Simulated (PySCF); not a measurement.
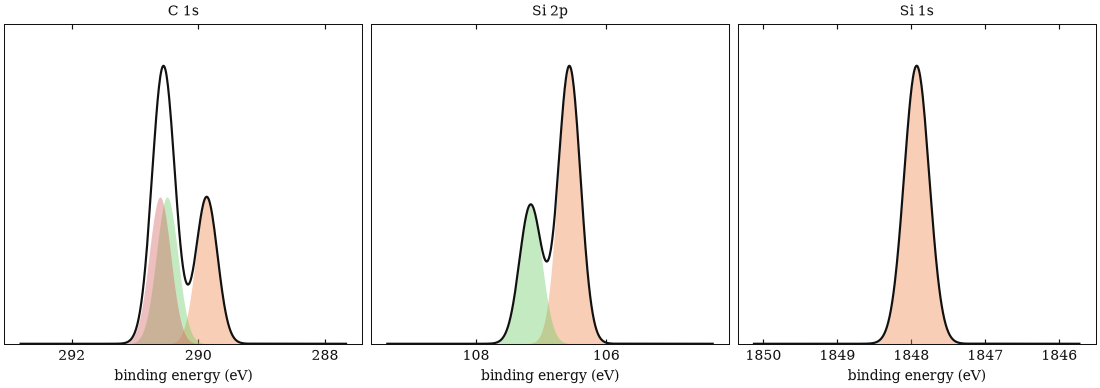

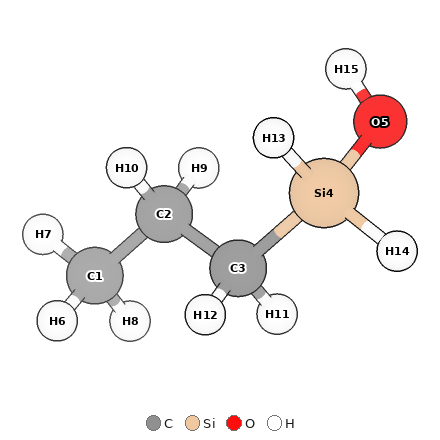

Simulated XPS of C₃H₁₀OSi, SMILES CCC[SiH2]O. Vertical core-electron binding energies by ΔSCF (HF, pcX-2 on the ionised atom, pcseg-1 elsewhere, spin-free X2C; PySCF, at a PBE0-D3(BJ)/def2-SVP geometry (no frequency check)), gas phase, against the vacuum level. One atom of each kind was ionised; within a panel, areas follow the number of like atoms and 2j + 1 (2p levels are split by first-order spin-orbit coupling, an approximation), each panel is scaled alone, Gaussians of 0.4 eV full width. Only the regions named are shown. Lines closer than the width merge in the curve.

**Which atoms give which peak?**

| level | atoms | binding energy (eV) |
| --- | --- | --- |
| C 1s | C2 | 290.6 |
| C 1s | C1 | 290.5 |
| C 1s | C3 | 289.9 |
| Si 2p1/2 | Si4 | 107.2 |
| Si 2p3/2 | Si4 | 106.6 |
| Si 1s | Si4 | 1847.9 |

**How large is the chemical shift across the C 1s region?**

0.7 eV, from C3 at 289.9 eV to C2 at 290.6 eV.

Caveats: one conformer of a flexible molecule.

The PySCF run behind this (15 atoms in its input) took 26 s of wall time on one thread of Arm Neoverse V1, with a peak memory of 0.62 GiB. The host was shared with other jobs.
